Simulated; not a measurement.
**Molecular dynamics of AlH₄Cl (part 1 of 3)**

System: AlH₄Cl.
Method: RKS r2SCANh/6-31G*.

It belongs to a series of runs on one base structure; here: dynamics from the highest image of the converged band. Figures and captions count atoms from 1; the log counts them from 0 in places.

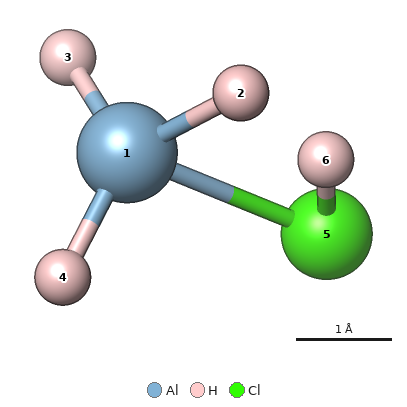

The structure as given in the input (ball-and-stick view, seen at a tilt; atoms are numbered from 1 in the order of the input). Sticks mark near contacts. Bond lengths as drawn: Al–Cl 2.55 Å, Al–H 1.58 to 1.64 Å and Cl–H 1.36 Å.

## Input file
```yaml
crystal:
  periodic: [false, false, false]
  atoms:
    - { symbol: Al, position_ang: [0.007744, -0.044388, 0.046325] }
    - { symbol: H, position_ang: [0.011617, 0.200991, 1.670908] }
    - { symbol: H, position_ang: [1.41154, 0.125127, -0.66276] }
    - { symbol: H, position_ang: [-1.412345, 0.048174, -0.644276] }
    - { symbol: Cl, position_ang: [0.078232, -2.419088, 0.960459] }
    - { symbol: H, position_ang: [0.052312, -1.291613, 1.727346] }
basis:
  gaussian: { orbitals: "6-31G*" }
hamiltonian:
  xc: r2scanh
md:
  timestep: 0.5
  n_steps: 200
  ensemble: nve
  temperature: 300.0
  initial_velocities: maxwell_boltzmann
  seed: 6491
```

Machine: 1 thread of Arm Neoverse V1, 24 GiB of memory available, shared host.

Command:
```bash
dft run input.yaml --threads 1 --pin off --max-ram 2048MiB --backend cpu --events-out ev --progress --plain --runs-dir out
```

## Output
```
Engine: dft, aarch64-unknown-linux-gnu
Functional definition: r2SCANh
  parameter a = 0.1
  parameter k0 = 0.174
  parameter k1 = 0.065
  parameter a1 = 4.9479
  exchange = (1 - a)*r2scan_x(k0 = k0, k1 = k1, a1 = a1) + a*exact_x
  correlation = r2scan_c
493 factors; integrals over basis functions are off by at most 6.0e-4 eV
mean field evaluation 1: about -19180.7607 eV, gradient 9.5e0 eV
mean field evaluation 2: about -19181.0897 eV, gradient 3.2e0 eV
mean field evaluation 4: about -19181.1338 eV, gradient 1.3e-1 eV
mean field evaluation 8: about -19181.1334 eV, gradient 1.5e-3 eV
mean field -19181.13340121 eV, -704.8936510551 hartree, gradient 5.3e-5 eV, S^2 0.000000; 0 other end points of the search recorded, 0 dependent functions left out
the calculation of the forces begins
reference -19181.13341279 eV, -704.8936514808 hartree; 17, 17 occupied and 29, 29 virtual orbitals, 493 factors
md step     0: t =     0.00 fs  T =   300.0 K  F+E_penalty+E_count = -19181.13340121 eV  E_kin = 0.155112 eV  conserved = -19180.97828921 eV  (21 SCF iters)
these checks for a lower state are left out or cut short: starts, cluster_reference, orbital_swaps, neighbouring_geometries, increment
493 factors; integrals over basis functions are off by at most 6.0e-4 eV
mean field evaluation 16: about -19181.1309 eV, gradient 4.9e-2 eV
mean field -19181.13088191 eV, -704.8935584726 hartree, gradient 6.3e-6 eV, S^2 0.000000; 0 other end points of the search recorded, 0 dependent functions left out
the calculation of the forces begins
reference -19181.13089347 eV, -704.8935588977 hartree; 17, 17 occupied and 29, 29 virtual orbitals, 493 factors
md step     1: t =     0.50 fs  T =   295.2 K  F+E_penalty+E_count = -19181.13088191 eV  E_kin = 0.152624 eV  conserved = -19180.97825788 eV  (26 SCF iters)
[... from here on the SCF iterations and repeated set-up lines of each step are left out, up to the last step ...]
md step     2: t =     1.00 fs  T =   280.9 K  F+E_penalty+E_count = -19181.12345225 eV  E_kin = 0.145256 eV  conserved = -19180.97819628 eV  (26 SCF iters)
md step     3: t =     1.50 fs  T =   259.0 K  F+E_penalty+E_count = -19181.11204365 eV  E_kin = 0.133929 eV  conserved = -19180.97811470 eV  (26 SCF iters)
md step     4: t =     2.00 fs  T =   231.9 K  F+E_penalty+E_count = -19181.09791639 eV  E_kin = 0.119892 eV  conserved = -19180.97802407 eV  (26 SCF iters)
md step     5: t =     2.50 fs  T =   202.2 K  F+E_penalty+E_count = -19181.08248673 eV  E_kin = 0.104552 eV  conserved = -19180.97793477 eV  (26 SCF iters)
md step     6: t =     3.00 fs  T =   172.7 K  F+E_penalty+E_count = -19181.06716429 eV  E_kin = 0.089309 eV  conserved = -19180.97785517 eV  (26 SCF iters)
md step     7: t =     3.50 fs  T =   145.9 K  F+E_penalty+E_count = -19181.05321472 eV  E_kin = 0.075423 eV  conserved = -19180.97779172 eV  (21 SCF iters)
md step     8: t =     4.00 fs  T =   123.6 K  F+E_penalty+E_count = -19181.04165351 eV  E_kin = 0.063905 eV  conserved = -19180.97774874 eV  (21 SCF iters)
md step     9: t =     4.50 fs  T =   107.2 K  F+E_penalty+E_count = -19181.03317320 eV  E_kin = 0.055445 eV  conserved = -19180.97772861 eV  (21 SCF iters)
md step    10: t =     5.00 fs  T =    97.4 K  F+E_penalty+E_count = -19181.02810313 eV  E_kin = 0.050371 eV  conserved = -19180.97773179 eV  (21 SCF iters)
md step    11: t =     5.50 fs  T =    94.1 K  F+E_penalty+E_count = -19181.02640065 eV  E_kin = 0.048644 eV  conserved = -19180.97775701 eV  (21 SCF iters)
md step    12: t =     6.00 fs  T =    96.5 K  F+E_penalty+E_count = -19181.02767181 eV  E_kin = 0.049870 eV  conserved = -19180.97780145 eV  (21 SCF iters)
md step    13: t =     6.50 fs  T =   103.2 K  F+E_penalty+E_count = -19181.03121833 eV  E_kin = 0.053358 eV  conserved = -19180.97786076 eV  (21 SCF iters)
md step    14: t =     7.00 fs  T =   112.5 K  F+E_penalty+E_count = -19181.03610858 eV  E_kin = 0.058179 eV  conserved = -19180.97792944 eV  (21 SCF iters)
md step    15: t =     7.50 fs  T =   122.4 K  F+E_penalty+E_count = -19181.04127063 eV  E_kin = 0.063270 eV  conserved = -19180.97800052 eV  (21 SCF iters)
md step    16: t =     8.00 fs  T =   130.6 K  F+E_penalty+E_count = -19181.04560717 eV  E_kin = 0.067542 eV  conserved = -19180.97806536 eV  (21 SCF iters)
md step    17: t =     8.50 fs  T =   135.4 K  F+E_penalty+E_count = -19181.04813037 eV  E_kin = 0.070015 eV  conserved = -19180.97811533 eV  (21 SCF iters)
md step    18: t =     9.00 fs  T =   135.3 K  F+E_penalty+E_count = -19181.04810466 eV  E_kin = 0.069963 eV  conserved = -19180.97814117 eV  (22 SCF iters)
md step    19: t =     9.50 fs  T =   129.7 K  F+E_penalty+E_count = -19181.04518836 eV  E_kin = 0.067053 eV  conserved = -19180.97813573 eV  (21 SCF iters)
md step    20: t =    10.00 fs  T =   118.9 K  F+E_penalty+E_count = -19181.03954556 eV  E_kin = 0.061451 eV  conserved = -19180.97809417 eV  (21 SCF iters)
md step    21: t =    10.50 fs  T =   104.2 K  F+E_penalty+E_count = -19181.03191133 eV  E_kin = 0.053894 eV  conserved = -19180.97801700 eV  (20 SCF iters)
md step    22: t =    11.00 fs  T =    88.3 K  F+E_penalty+E_count = -19181.02356899 eV  E_kin = 0.045656 eV  conserved = -19180.97791347 eV  (19 SCF iters)
md step    23: t =    11.50 fs  T =    74.3 K  F+E_penalty+E_count = -19181.01620042 eV  E_kin = 0.038400 eV  conserved = -19180.97780021 eV  (19 SCF iters)
md step    24: t =    12.00 fs  T =    65.6 K  F+E_penalty+E_count = -19181.01162000 eV  E_kin = 0.033920 eV  conserved = -19180.97769956 eV  (20 SCF iters)
md step    25: t =    12.50 fs  T =    65.4 K  F+E_penalty+E_count = -19181.01142793 eV  E_kin = 0.033794 eV  conserved = -19180.97763397 eV  (20 SCF iters)
md step    26: t =    13.00 fs  T =    75.5 K  F+E_penalty+E_count = -19181.01665997 eV  E_kin = 0.039039 eV  conserved = -19180.97762063 eV  (20 SCF iters)
md step    27: t =    13.50 fs  T =    96.4 K  F+E_penalty+E_count = -19181.02752624 eV  E_kin = 0.049861 eV  conserved = -19180.97766572 eV  (20 SCF iters)
md step    28: t =    14.00 fs  T =   126.8 K  F+E_penalty+E_count = -19181.04331902 eV  E_kin = 0.065557 eV  conserved = -19180.97776189 eV  (21 SCF iters)
md step    29: t =    14.50 fs  T =   163.7 K  F+E_penalty+E_count = -19181.06252226 eV  E_kin = 0.084631 eV  conserved = -19180.97789103 eV  (21 SCF iters)
md step    30: t =    15.00 fs  T =   203.2 K  F+E_penalty+E_count = -19181.08308968 eV  E_kin = 0.105060 eV  conserved = -19180.97802975 eV  (25 SCF iters)
md step    31: t =    15.50 fs  T =   241.1 K  F+E_penalty+E_count = -19181.10281117 eV  E_kin = 0.124657 eV  conserved = -19180.97815460 eV  (26 SCF iters)
md step    32: t =    16.00 fs  T =   273.5 K  F+E_penalty+E_count = -19181.11967542 eV  E_kin = 0.141427 eV  conserved = -19180.97824827 eV  (26 SCF iters)
md step    33: t =    16.50 fs  T =   297.6 K  F+E_penalty+E_count = -19181.13214809 eV  E_kin = 0.153847 eV  conserved = -19180.97830105 eV  (26 SCF iters)
md step    34: t =    17.00 fs  T =   311.4 K  F+E_penalty+E_count = -19181.13933028 eV  E_kin = 0.161019 eV  conserved = -19180.97831177 eV  (26 SCF iters)
md step    35: t =    17.50 fs  T =   314.7 K  F+E_penalty+E_count = -19181.14098832 eV  E_kin = 0.162703 eV  conserved = -19180.97828517 eV  (26 SCF iters)
md step    36: t =    18.00 fs  T =   308.0 K  F+E_penalty+E_count = -19181.13748971 eV  E_kin = 0.159261 eV  conserved = -19180.97822867 eV  (26 SCF iters)
md step    37: t =    18.50 fs  T =   293.1 K  F+E_penalty+E_count = -19181.12968738 eV  E_kin = 0.151536 eV  conserved = -19180.97815174 eV  (26 SCF iters)
md step    38: t =    19.00 fs  T =   272.1 K  F+E_penalty+E_count = -19181.11877234 eV  E_kin = 0.140708 eV  conserved = -19180.97806394 eV  (23 SCF iters)
md step    39: t =    19.50 fs  T =   247.8 K  F+E_penalty+E_count = -19181.10612163 eV  E_kin = 0.128147 eV  conserved = -19180.97797421 eV  (26 SCF iters)
md step    40: t =    20.00 fs  T =   222.9 K  F+E_penalty+E_count = -19181.09315666 eV  E_kin = 0.115267 eV  conserved = -19180.97788961 eV  (26 SCF iters)
md step    41: t =    20.50 fs  T =   200.0 K  F+E_penalty+E_count = -19181.08122247 eV  E_kin = 0.103406 eV  conserved = -19180.97781664 eV  (26 SCF iters)
md step    42: t =    21.00 fs  T =   181.3 K  F+E_penalty+E_count = -19181.07148688 eV  E_kin = 0.093727 eV  conserved = -19180.97775961 eV  (26 SCF iters)
md step    43: t =    21.50 fs  T =   168.5 K  F+E_penalty+E_count = -19181.06486607 eV  E_kin = 0.087144 eV  conserved = -19180.97772162 eV  (26 SCF iters)
md step    44: t =    22.00 fs  T =   163.0 K  F+E_penalty+E_count = -19181.06197249 eV  E_kin = 0.084268 eV  conserved = -19180.97770432 eV  (26 SCF iters)
md step    45: t =    22.50 fs  T =   165.1 K  F+E_penalty+E_count = -19181.06308789 eV  E_kin = 0.085380 eV  conserved = -19180.97770827 eV  (26 SCF iters)
md step    46: t =    23.00 fs  T =   174.9 K  F+E_penalty+E_count = -19181.06815978 eV  E_kin = 0.090428 eV  conserved = -19180.97773159 eV  (26 SCF iters)
md step    47: t =    23.50 fs  T =   191.6 K  F+E_penalty+E_count = -19181.07682714 eV  E_kin = 0.099056 eV  conserved = -19180.97777143 eV  (26 SCF iters)
md step    48: t =    24.00 fs  T =   214.0 K  F+E_penalty+E_count = -19181.08847221 eV  E_kin = 0.110649 eV  conserved = -19180.97782328 eV  (26 SCF iters)
md step    49: t =    24.50 fs  T =   240.6 K  F+E_penalty+E_count = -19181.10230108 eV  E_kin = 0.124421 eV  conserved = -19180.97788028 eV  (26 SCF iters)
md step    50: t =    25.00 fs  T =   269.8 K  F+E_penalty+E_count = -19181.11745359 eV  E_kin = 0.139519 eV  conserved = -19180.97793455 eV  (26 SCF iters)
md step    51: t =    25.50 fs  T =   300.1 K  F+E_penalty+E_count = -19181.13313395 eV  E_kin = 0.155156 eV  conserved = -19180.97797758 eV  (25 SCF iters)
md step    52: t =    26.00 fs  T =   330.2 K  F+E_penalty+E_count = -19181.14874998 eV  E_kin = 0.170748 eV  conserved = -19180.97800204 eV  (25 SCF iters)
md step    53: t =    26.50 fs  T =   359.8 K  F+E_penalty+E_count = -19181.16403276 eV  E_kin = 0.186029 eV  conserved = -19180.97800367 eV  (25 SCF iters)
md step    54: t =    27.00 fs  T =   389.0 K  F+E_penalty+E_count = -19181.17910597 eV  E_kin = 0.201122 eV  conserved = -19180.97798405 eV  (24 SCF iters)
md step    55: t =    27.50 fs  T =   418.7 K  F+E_penalty+E_count = -19181.19446304 eV  E_kin = 0.216510 eV  conserved = -19180.97795349 eV  (24 SCF iters)
md step    56: t =    28.00 fs  T =   450.4 K  F+E_penalty+E_count = -19181.21081616 eV  E_kin = 0.232886 eV  conserved = -19180.97793028 eV  (23 SCF iters)
md step    57: t =    28.50 fs  T =   485.2 K  F+E_penalty+E_count = -19181.22882906 eV  E_kin = 0.250893 eV  conserved = -19180.97793588 eV  (24 SCF iters)
md step    58: t =    29.00 fs  T =   523.8 K  F+E_penalty+E_count = -19181.24881334 eV  E_kin = 0.270832 eV  conserved = -19180.97798149 eV  (25 SCF iters)
md step    59: t =    29.50 fs  T =   565.8 K  F+E_penalty+E_count = -19181.27057383 eV  E_kin = 0.292521 eV  conserved = -19180.97805320 eV  (25 SCF iters)
md step    60: t =    30.00 fs  T =   610.3 K  F+E_penalty+E_count = -19181.29363089 eV  E_kin = 0.315531 eV  conserved = -19180.97809962 eV  (25 SCF iters)
md step    61: t =    30.50 fs  T =   657.4 K  F+E_penalty+E_count = -19181.31794475 eV  E_kin = 0.339893 eV  conserved = -19180.97805165 eV  (24 SCF iters)
md step    62: t =    31.00 fs  T =   709.7 K  F+E_penalty+E_count = -19181.34483409 eV  E_kin = 0.366952 eV  conserved = -19180.97788173 eV  (25 SCF iters)
md step    63: t =    31.50 fs  T =   772.7 K  F+E_penalty+E_count = -19181.37720847 eV  E_kin = 0.399532 eV  conserved = -19180.97767665 eV  (25 SCF iters)
md step    64: t =    32.00 fs  T =   852.1 K  F+E_penalty+E_count = -19181.41817233 eV  E_kin = 0.440548 eV  conserved = -19180.97762426 eV  (25 SCF iters)
md step    65: t =    32.50 fs  T =   948.6 K  F+E_penalty+E_count = -19181.46833595 eV  E_kin = 0.490479 eV  conserved = -19180.97785718 eV  (26 SCF iters)
md step    66: t =    33.00 fs  T =  1055.5 K  F+E_penalty+E_count = -19181.52402477 eV  E_kin = 0.545724 eV  conserved = -19180.97830119 eV  (26 SCF iters)
md step    67: t =    33.50 fs  T =  1159.9 K  F+E_penalty+E_count = -19181.57843598 eV  E_kin = 0.599714 eV  conserved = -19180.97872167 eV  (26 SCF iters)
md step    68: t =    34.00 fs  T =  1249.7 K  F+E_penalty+E_count = -19181.62508443 eV  E_kin = 0.646168 eV  conserved = -19180.97891657 eV  (26 SCF iters)
md step    69: t =    34.50 fs  T =  1319.1 K  F+E_penalty+E_count = -19181.66085549 eV  E_kin = 0.682021 eV  conserved = -19180.97883447 eV  (26 SCF iters)
md step    70: t =    35.00 fs  T =  1370.0 K  F+E_penalty+E_count = -19181.68689312 eV  E_kin = 0.708343 eV  conserved = -19180.97854972 eV  (26 SCF iters)
md step    71: t =    35.50 fs  T =  1410.7 K  F+E_penalty+E_count = -19181.70756458 eV  E_kin = 0.729384 eV  conserved = -19180.97818034 eV  (26 SCF iters)
md step    72: t =    36.00 fs  T =  1452.2 K  F+E_penalty+E_count = -19181.72866132 eV  E_kin = 0.750829 eV  conserved = -19180.97783277 eV  (26 SCF iters)
md step    73: t =    36.50 fs  T =  1504.9 K  F+E_penalty+E_count = -19181.75569329 eV  E_kin = 0.778103 eV  conserved = -19180.97758983 eV  (25 SCF iters)
md step    74: t =    37.00 fs  T =  1576.3 K  F+E_penalty+E_count = -19181.79252643 eV  E_kin = 0.815009 eV  conserved = -19180.97751788 eV  (25 SCF iters)
md step    75: t =    37.50 fs  T =  1668.4 K  F+E_penalty+E_count = -19181.84031106 eV  E_kin = 0.862643 eV  conserved = -19180.97766769 eV  (23 SCF iters)
md step    76: t =    38.00 fs  T =  1776.7 K  F+E_penalty+E_count = -19181.89670432 eV  E_kin = 0.918643 eV  conserved = -19180.97806165 eV  (25 SCF iters)
md step    77: t =    38.50 fs  T =  1889.8 K  F+E_penalty+E_count = -19181.95571162 eV  E_kin = 0.977098 eV  conserved = -19180.97861349 eV  (25 SCF iters)
md step    78: t =    39.00 fs  T =  1992.3 K  F+E_penalty+E_count = -19182.00915724 eV  E_kin = 1.030076 eV  conserved = -19180.97908146 eV  (24 SCF iters)
md step    79: t =    39.50 fs  T =  2072.3 K  F+E_penalty+E_count = -19182.05054070 eV  E_kin = 1.071464 eV  conserved = -19180.97907679 eV  (25 SCF iters)
md step    80: t =    40.00 fs  T =  2131.7 K  F+E_penalty+E_count = -19182.08056787 eV  E_kin = 1.102162 eV  conserved = -19180.97840618 eV  (25 SCF iters)
md step    81: t =    40.50 fs  T =  2189.0 K  F+E_penalty+E_count = -19182.10934053 eV  E_kin = 1.131805 eV  conserved = -19180.97753564 eV  (25 SCF iters)
md step    82: t =    41.00 fs  T =  2266.5 K  F+E_penalty+E_count = -19182.14923293 eV  E_kin = 1.171855 eV  conserved = -19180.97737755 eV  (25 SCF iters)
md step    83: t =    41.50 fs  T =  2367.5 K  F+E_penalty+E_count = -19182.20227381 eV  E_kin = 1.224079 eV  conserved = -19180.97819527 eV  (25 SCF iters)
md step    84: t =    42.00 fs  T =  2470.5 K  F+E_penalty+E_count = -19182.25658510 eV  E_kin = 1.277348 eV  conserved = -19180.97923749 eV  (22 SCF iters)
md step    85: t =    42.50 fs  T =  2547.5 K  F+E_penalty+E_count = -19182.29682328 eV  E_kin = 1.317134 eV  conserved = -19180.97968925 eV  (24 SCF iters)
md step    86: t =    43.00 fs  T =  2585.2 K  F+E_penalty+E_count = -19182.31605730 eV  E_kin = 1.336649 eV  conserved = -19180.97940796 eV  (25 SCF iters)
md step    87: t =    43.50 fs  T =  2591.0 K  F+E_penalty+E_count = -19182.31839427 eV  E_kin = 1.339656 eV  conserved = -19180.97873793 eV  (25 SCF iters)
md step    88: t =    44.00 fs  T =  2584.2 K  F+E_penalty+E_count = -19182.31419570 eV  E_kin = 1.336135 eV  conserved = -19180.97806024 eV  (25 SCF iters)
```

The r2SCANh/6-31G* dynamics run behind this (6 atoms in its input) took 7.6 min on one thread of Arm Neoverse V1. The machine was shared with other jobs. The program was a development build.
